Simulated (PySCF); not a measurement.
Geometry relaxation, with input and output: BSiH$_{3}$O$_{2}$

System: BSiH$_{3}$O$_{2}$, SMILES O[SiH]1BO1.
Method: RKS PBE0-D4/def2-TZVP, density fitting (PySCF 2.14.0).

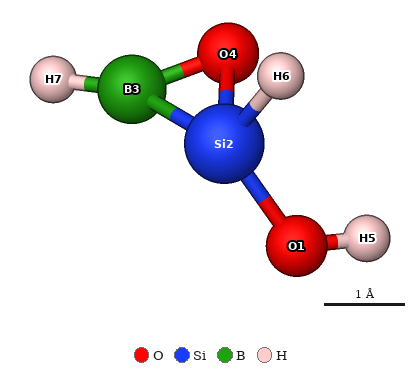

The structure as given in the input (ball-and-stick view, seen at a tilt; atoms are numbered from 1 in the order of the input). Bond lengths as drawn: B–H 1.16 Å, B–O 1.30 Å, B–Si 1.89 Å, H–O 0.96 Å, H–Si 1.46 Å and O–Si 1.63 to 1.86 Å.

## Input file
```python
import json, numpy as np
from pyscf import gto, scf, dft, mp, cc
EV, BOHR = 27.211386245988, 0.529177210903
mol = gto.M(atom="""
O -0.976700 0.905820 -1.082830
Si 0.135570 0.691940 0.083070
B 1.101270 -0.929240 0.104600
O -0.057710 -1.053590 0.687260
H -1.894360 0.662150 -0.956960
H -0.281550 1.375870 1.299690
H 1.973490 -1.652960 -0.134830
""", basis="def2-tzvp", charge=0, spin=0, max_memory=4335, verbose=0)
def mean_field(mol, dm=None):
    mf = dft.RKS(mol, xc="pbe0").density_fit()
    mf.conv_tol = 1e-9; mf.grids.level = 4
    mf.kernel(dm0=dm)
    if not mf.converged: mf = mf.newton().run(mf.mo_coeff, mf.mo_occ)
    assert mf.converged
    return mf
def d4(mol):
    from pyscf.dispersion.dftd4 import DFTD4Dispersion
    real = gto.M(atom=[(mol.atom_pure_symbol(i), mol.atom_coord(i)) for i in range(7)], unit='B', charge=mol.charge, spin=None, basis='def2-svp', verbose=0)
    r = DFTD4Dispersion(real, xc="pbe0", atm=True).get_dispersion(grad=True); return r["energy"], r["gradient"]
def energy_and_gradient(mol, dm=None):
    mf = mean_field(mol, dm); e, g = d4(mol)
    return mf, (mf.e_tot + e) * EV, (mf.nuc_grad_method().kernel()[:7] + g) * EV / BOHR
out = {}
# rational-function steps on a BFGS-updated Hessian; the first Hessian (eV/A^2) comes from GFN2-xTB
H = np.load("h0.npy"); x = mol.atom_coords(unit="A").ravel(); dm = old = None; trust = 0.2; steps = []
for it in range(90):
    mol.set_geom_(x.reshape(-1, 3), unit="A"); mf, e, g = energy_and_gradient(mol, dm); g = g.ravel(); dm = mf.make_rdm1()
    print(f"relax step {it + 1}: E = {e:.6f} eV, largest force component {abs(g).max():.4f} eV/A", flush=True); steps.append([e, x.reshape(-1, 3).tolist(), (-g).reshape(-1, 3).tolist()])
    if abs(g).max() < 0.008: out['converged'] = True; break
    if old is not None:
        s, z = x - old[0], g - old[1]
        if s @ z > 1e-8: H = H + np.outer(z, z) / (s @ z) - np.outer(H @ s, H @ s) / (s @ H @ s)
        trust = max(0.03, trust / 2) if e > old[2] + 1e-4 else min(0.35, trust * 1.3)
    w, V = np.linalg.eigh(H); w = np.maximum(abs(w), 0.08); f = V.T @ g; M = np.diag(np.append(w, 0.0)); M[-1, :-1] = M[:-1, -1] = f
    dx = V @ (-f / (w - np.linalg.eigvalsh(M)[0])); big = np.linalg.norm(dx.reshape(-1, 3), axis=1).max(); dx *= min(1, trust / big)
    old = (x, g, e); x = x + dx
out.update(energy=e, forces=steps[-1][2], positions=steps[-1][1], steps=steps)
out['s2'] = mf.spin_square()[0]; out['nelec'] = mol.nelec
print(f"Total energy {out['energy']:.6f} eV, <S^2> {out['s2']:.4f}")
json.dump(out, open("out.json", "w"), default=float)
```

Machine: 2 threads of Arm Neoverse N1, 23 GiB of memory available, shared host.

Run as:
```bash
OMP_NUM_THREADS=2 python run.py
```

## What the program printed
```
relax step 1: E = -12691.831076 eV, largest force component 1.0547 eV/A
relax step 2: E = -12691.993708 eV, largest force component 1.5444 eV/A
relax step 3: E = -12691.969491 eV, largest force component 2.4181 eV/A
relax step 4: E = -12691.987556 eV, largest force component 1.3508 eV/A
relax step 5: E = -12692.039682 eV, largest force component 0.6646 eV/A
relax step 6: E = -12692.067150 eV, largest force component 0.2284 eV/A
relax step 7: E = -12692.071809 eV, largest force component 0.2358 eV/A
relax step 8: E = -12692.075080 eV, largest force component 0.7143 eV/A
relax step 9: E = -12692.083692 eV, largest force component 0.6671 eV/A
relax step 10: E = -12692.084087 eV, largest force component 0.3664 eV/A
relax step 11: E = -12692.091505 eV, largest force component 0.1445 eV/A
relax step 12: E = -12692.088509 eV, largest force component 0.7205 eV/A
relax step 13: E = -12692.093721 eV, largest force component 0.1302 eV/A
relax step 14: E = -12692.094151 eV, largest force component 0.1419 eV/A
relax step 15: E = -12692.095309 eV, largest force component 0.0620 eV/A
relax step 16: E = -12692.095651 eV, largest force component 0.0485 eV/A
relax step 17: E = -12692.095866 eV, largest force component 0.0367 eV/A
relax step 18: E = -12692.095891 eV, largest force component 0.0218 eV/A
relax step 19: E = -12692.095909 eV, largest force component 0.0077 eV/A
```

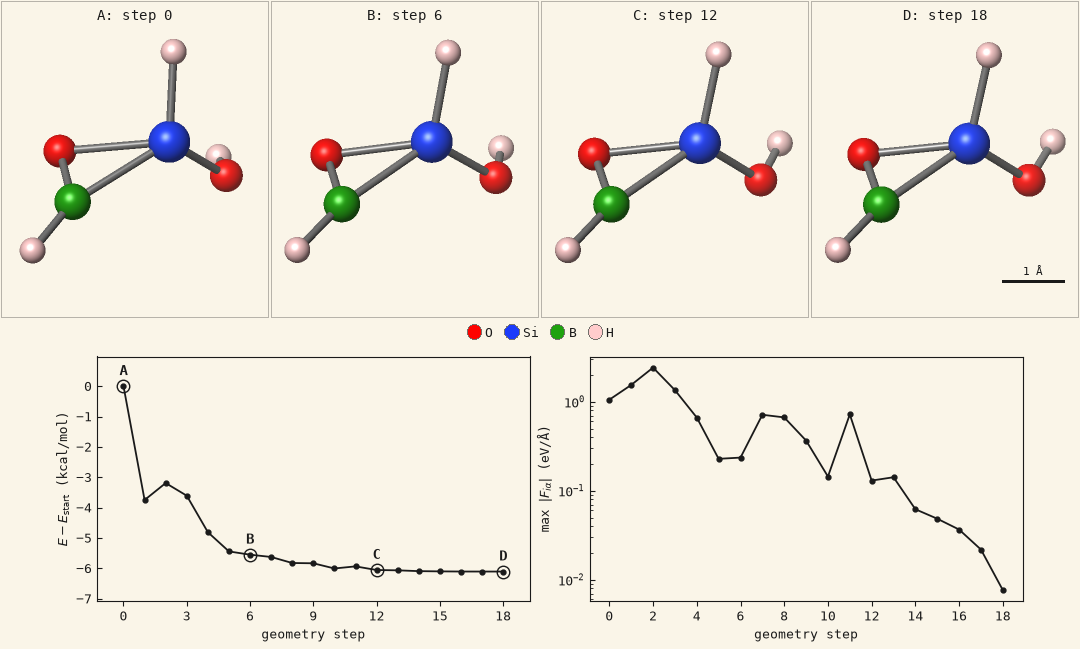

Frames of the relaxation (ball-and-stick view, seen at a tilt) above the curves, on which the letters mark them (the first geometry is step 0 here and step 1 in the log).

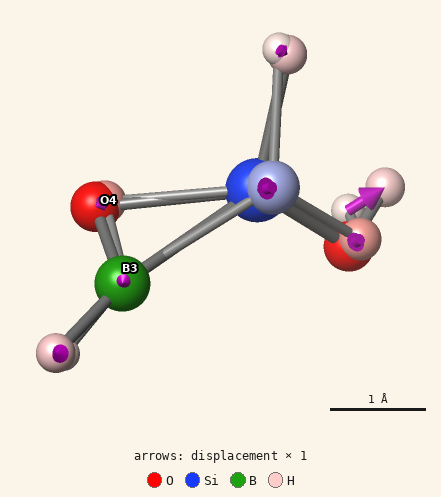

Start (faint) and end (solid) with the displacements as pink arrows, at true length (ball-and-stick view, seen at a tilt). The two geometries are laid on each other by the best rigid fit. Over 18 geometry steps the energy falls by 6.11 kcal/mol. The largest force component goes from 1.1 to 0.0077 eV/Å. The atom that moves furthest after the best rigid fit is H5 (0.47 Å). By element the largest moves are H 0.47 Å, Si 0.27 Å, O 0.22 Å, B 0.11 Å. Among the contacts that change: Si2–O4 1.857 → 1.735 Å, B3–O4 1.303 → 1.351 Å, B3–H7 1.158 → 1.190 Å, Si2–H6 1.457 → 1.481 Å. Among the angles that change: O4–Si2–H6 98.0° → 109.4°, Si2–B3–H7 156.9° → 167.1°, O1–Si2–O4 106.6° → 115.0°. (Atoms are counted from 1 in the order of the input.)

```
Total energy -12692.095909 eV, <S^2> 0.0000
```

## Trajectory as extended XYZ (Å, eV, eV/Å), 19 frames, from step=1 to step=19
```
7
Properties=species:S:1:pos:R:3:forces:R:3 step=1 energy=-12691.83108
O    -0.9767    0.9058   -1.0828    0.0107   0.2416  -0.5606
Si    0.1356    0.6919    0.0831   -1.0547  -0.7812   0.3739
B     1.1013   -0.9292    0.1046    0.4902  -0.2107  -0.0167
O    -0.0577   -1.0536    0.6873   -0.2135   0.6637  -0.0939
H    -1.8944    0.6622   -0.9570    0.0074   0.0834   0.1453
H    -0.2816    1.3759    1.2997    0.0924   0.5123   0.3473
H     1.9735   -1.6530   -0.1348    0.6674  -0.5100  -0.1947
7
Properties=species:S:1:pos:R:3:forces:R:3 step=2 energy=-12691.99371
O    -1.0069    0.9069   -1.1052   -0.0265  -0.1471   0.2499
Si    0.0020    0.5566    0.1450    0.1607   1.2378  -0.4718
B     1.1939   -0.9166    0.0842   -0.3254   0.5132  -0.0089
O    -0.0343   -1.0333    0.6504   -0.0291  -1.5444   0.4179
H    -1.9500    0.7540   -0.9882    0.1376   0.1337  -0.0021
H    -0.2480    1.4520    1.3143    0.0063  -0.0947  -0.2280
H     2.0432   -1.7206   -0.0997    0.0762  -0.0997   0.0434
7
Properties=species:S:1:pos:R:3:forces:R:3 step=3 energy=-12691.96949
O    -1.0282    0.8447   -1.1328   -2.4181   0.0887   0.4738
Si   -0.0175    0.5439    0.1145    0.4115  -0.9379   0.3135
B     1.2102   -0.9263    0.0965   -0.3512   0.0831   0.1000
O     0.0205   -1.1695    0.6816    0.1156   0.9187  -0.3724
H    -2.0205    0.9238   -0.9373    2.3608  -0.1184  -0.4260
H    -0.3093    1.4263    1.2777   -0.0536  -0.1510  -0.1082
H     2.1444   -1.6470   -0.0980   -0.0640   0.1163   0.0198
7
Properties=species:S:1:pos:R:3:forces:R:3 step=4 energy=-12691.98756
O    -1.0402    0.9127   -1.1015    0.2121  -0.1541  -0.0245
Si   -0.0092    0.5770    0.1203    0.1814  -1.1907   0.2687
B     1.1967   -0.9096    0.0930   -0.2722  -0.2188   0.1560
O    -0.0005   -1.1881    0.6426    0.2826   1.3508  -0.4905
H    -1.9784    0.8025   -0.9577   -0.2178   0.0848   0.0426
H    -0.3183    1.4167    1.2988   -0.0428  -0.0769   0.0470
H     2.1498   -1.6160   -0.0928   -0.1428   0.2045   0.0005
7
Properties=species:S:1:pos:R:3:forces:R:3 step=5 energy=-12692.03968
O    -1.0024    0.8975   -1.1133    0.1493  -0.0905  -0.1587
Si    0.0474    0.5595    0.0936   -0.4906   0.6646  -0.0003
B     1.1583   -0.9500    0.1041    0.3823  -0.0110  -0.1383
O    -0.0510   -1.0554    0.6673   -0.1577  -0.6411   0.2232
H    -1.9437    0.8366   -0.9468   -0.0491   0.0961   0.0577
H    -0.2473    1.4303    1.2529    0.1082   0.1058   0.0027
H     2.0397   -1.7247   -0.0555    0.0577  -0.1241   0.0135
7
Properties=species:S:1:pos:R:3:forces:R:3 step=6 energy=-12692.06715
O    -1.0087    0.8527   -1.1402   -0.1592  -0.0915   0.1140
Si   -0.0163    0.5481    0.1255    0.1925  -0.1467  -0.1712
B     1.2084   -0.9029    0.1151   -0.1611   0.2284   0.0313
O    -0.0131   -1.1065    0.6499    0.0139  -0.1123   0.0226
H    -1.9596    0.8248   -0.9922    0.1588   0.1058  -0.0257
H    -0.3360    1.4178    1.2763   -0.0537   0.0239   0.0280
H     2.1280   -1.6419   -0.0336    0.0098  -0.0086   0.0017
7
Properties=species:S:1:pos:R:3:forces:R:3 step=7 energy=-12692.07181
O    -1.0153    0.8420   -1.1443   -0.2348  -0.1142   0.0083
Si   -0.0120    0.5363    0.1083    0.0309  -0.1120   0.0991
B     1.2119   -0.9067    0.1262   -0.0375  -0.0128   0.0114
O    -0.0087   -1.1225    0.6578    0.0584   0.1461  -0.0617
H    -1.9657    0.8485   -0.9844    0.2358   0.0923  -0.0267
H    -0.3368    1.4250    1.2516   -0.0001  -0.0616  -0.0328
H     2.1425   -1.6411   -0.0074   -0.0515   0.0615   0.0028
7
Properties=species:S:1:pos:R:3:forces:R:3 step=8 energy=-12692.07508
O    -1.0076    0.8141   -1.1464   -0.6155  -0.0231   0.1053
Si   -0.0395    0.5068    0.1371   -0.0272  -0.3165  -0.1185
B     1.2599   -0.8716    0.1303   -0.3641  -0.0800   0.1695
O     0.0284   -1.1739    0.6200    0.4193   0.3083  -0.2207
H    -1.9655    0.9090   -1.0042    0.7143  -0.0082  -0.0548
H    -0.4642    1.3269    1.2868   -0.0103   0.0371   0.1109
H     2.2346   -1.5504   -0.0038   -0.1159   0.0820   0.0097
7
Properties=species:S:1:pos:R:3:forces:R:3 step=9 energy=-12692.08369
O    -1.0625    0.7303   -1.1435   -0.6671   0.0263  -0.0440
Si   -0.0503    0.5021    0.1100    0.2747  -0.2362   0.2425
B     1.2877   -0.8373    0.1200   -0.1963   0.0604   0.0218
O     0.0960   -1.1449    0.6737    0.0527   0.1187  -0.1167
H    -2.0016    0.8624   -0.9431    0.4790  -0.0097  -0.1377
H    -0.4658    1.3400    1.2557    0.0022   0.0365   0.0182
H     2.2595   -1.5017   -0.0424    0.0553   0.0049   0.0158
7
Properties=species:S:1:pos:R:3:forces:R:3 step=10 energy=-12692.08409
O    -1.0335    0.7378   -1.1600    0.3664  -0.1015  -0.0083
Si   -0.0414    0.4998    0.1191   -0.2157   0.3100  -0.0697
B     1.2659   -0.8454    0.1382    0.3418  -0.0149  -0.0569
O     0.0643   -1.1369    0.6620   -0.1685  -0.2706   0.1202
H    -1.9625    0.8648   -0.9924   -0.3577   0.1125   0.0526
H    -0.4685    1.3467    1.2591    0.0213  -0.0022  -0.0394
H     2.2437   -1.5081    0.0057    0.0130  -0.0322   0.0019
7
Properties=species:S:1:pos:R:3:forces:R:3 step=11 energy=-12692.09151
O    -1.0764    0.6839   -1.1606    0.0036  -0.0525   0.0169
Si   -0.0749    0.4805    0.1148    0.1247  -0.0320   0.0525
B     1.3182   -0.8016    0.1409   -0.0876   0.0421   0.0312
O     0.1186   -1.1588    0.6535    0.1035  -0.0116  -0.0422
H    -2.0026    0.8568   -0.9825   -0.0158   0.0409  -0.0081
H    -0.5325    1.3171    1.2543    0.0157  -0.0557  -0.0648
H     2.3357   -1.4196    0.0224   -0.1445   0.0697   0.0141
7
Properties=species:S:1:pos:R:3:forces:R:3 step=12 energy=-12692.08851
O    -1.0664    0.6964   -1.1383   -0.7131   0.1578   0.0898
Si   -0.0647    0.4709    0.1325   -0.1029  -0.0046   0.0398
B     1.3139   -0.8079    0.1221   -0.0511  -0.0584   0.0394
O     0.1250   -1.1811    0.6436    0.0312   0.0977  -0.0630
H    -1.9948    0.9319   -0.9631    0.7205  -0.1632  -0.1055
H    -0.5276    1.2816    1.2821    0.0181   0.0052   0.0056
H     2.3126   -1.4286   -0.0315    0.0972  -0.0334  -0.0062
7
Properties=species:S:1:pos:R:3:forces:R:3 step=13 energy=-12692.09372
O    -1.0818    0.6964   -1.1347    0.0101  -0.0302  -0.0418
Si   -0.0696    0.4800    0.1283    0.0227  -0.1021   0.0232
B     1.3187   -0.7972    0.1190   -0.1302   0.0055   0.0320
O     0.1297   -1.1716    0.6398    0.0610   0.0870  -0.0580
H    -2.0036    0.8904   -0.9581   -0.0176   0.0331   0.0189
H    -0.5243    1.2874    1.2808   -0.0081   0.0261   0.0280
H     2.3228   -1.4128   -0.0319    0.0617  -0.0185  -0.0024
7
Properties=species:S:1:pos:R:3:forces:R:3 step=14 energy=-12692.09415
O    -1.0872    0.6626   -1.1572   -0.0483  -0.0020   0.0567
Si   -0.0808    0.4719    0.1179    0.0149   0.0328  -0.0079
B     1.3293   -0.7821    0.1367    0.0677  -0.0025   0.0073
O     0.1363   -1.1669    0.6398    0.0481  -0.0587   0.0081
H    -2.0034    0.8816   -0.9706    0.0498   0.0085  -0.0311
H    -0.5569    1.2918    1.2598    0.0091  -0.0315  -0.0431
H     2.3599   -1.3775    0.0185   -0.1419   0.0539   0.0094
7
Properties=species:S:1:pos:R:3:forces:R:3 step=15 energy=-12692.09531
O    -1.0945    0.6665   -1.1442   -0.0535  -0.0087   0.0185
Si   -0.0825    0.4694    0.1242    0.0242  -0.0162   0.0052
B     1.3343   -0.7768    0.1257   -0.0513   0.0139   0.0125
O     0.1482   -1.1730    0.6375    0.0331   0.0122  -0.0206
H    -2.0091    0.8956   -0.9626    0.0620   0.0004  -0.0092
H    -0.5573    1.2792    1.2711    0.0057  -0.0132  -0.0112
H     2.3572   -1.3713   -0.0109   -0.0206   0.0122   0.0040
7
Properties=species:S:1:pos:R:3:forces:R:3 step=16 energy=-12692.09565
O    -1.0986    0.6638   -1.1415   -0.0485   0.0048   0.0024
Si   -0.0842    0.4690    0.1248   -0.0072  -0.0190   0.0052
B     1.3351   -0.7705    0.1211   -0.0134  -0.0090   0.0085
O     0.1519   -1.1749    0.6312    0.0168   0.0194  -0.0137
H    -2.0095    0.9051   -0.9591    0.0479  -0.0017  -0.0067
H    -0.5617    1.2704    1.2747   -0.0023   0.0066   0.0045
H     2.3594   -1.3595   -0.0182    0.0062  -0.0005  -0.0009
7
Properties=species:S:1:pos:R:3:forces:R:3 step=17 energy=-12692.09587
O    -1.1098    0.6494   -1.1420   -0.0321   0.0074   0.0066
Si   -0.0936    0.4640    0.1247    0.0028  -0.0219   0.0028
B     1.3443   -0.7545    0.1185   -0.0346  -0.0020   0.0099
O     0.1657   -1.1778    0.6256    0.0160   0.0283  -0.0167
H    -2.0147    0.9121   -0.9604    0.0367  -0.0094  -0.0043
H    -0.5842    1.2583    1.2746    0.0026  -0.0009   0.0010
H     2.3762   -1.3296   -0.0218    0.0081  -0.0010   0.0000
7
Properties=species:S:1:pos:R:3:forces:R:3 step=18 energy=-12692.09589
O    -1.1117    0.6498   -1.1448    0.0101  -0.0058  -0.0046
Si   -0.0956    0.4640    0.1217   -0.0070   0.0218  -0.0043
B     1.3422   -0.7529    0.1179    0.0117   0.0075  -0.0087
O     0.1633   -1.1755    0.6228   -0.0158  -0.0213   0.0113
H    -2.0152    0.9147   -0.9640   -0.0068   0.0029   0.0043
H    -0.5851    1.2597    1.2712   -0.0011   0.0001   0.0018
H     2.3748   -1.3274   -0.0195    0.0084  -0.0048  -0.0007
7
Properties=species:S:1:pos:R:3:forces:R:3 step=19 energy=-12692.09591
O    -1.1127    0.6492   -1.1457    0.0066  -0.0003  -0.0016
Si   -0.0970    0.4648    0.1213   -0.0013  -0.0026  -0.0008
B     1.3421   -0.7512    0.1162    0.0012  -0.0024   0.0019
O     0.1634   -1.1761    0.6205    0.0038   0.0020  -0.0017
H    -2.0160    0.9144   -0.9639   -0.0077   0.0024   0.0010
H    -0.5886    1.2580    1.2716   -0.0005   0.0009   0.0006
H     2.3762   -1.3239   -0.0216   -0.0027   0.0004   0.0000
```

## Results in brief

| quantity | value |
| --- | --- |
| outcome | converged |
| total energy | −12692.0959 eV |
| largest force (length of the vector) at the end | 0.008 eV/Å |
| wall time | 5.7 min (CPU time 11 min) |
| peak memory | 1.4 GiB |
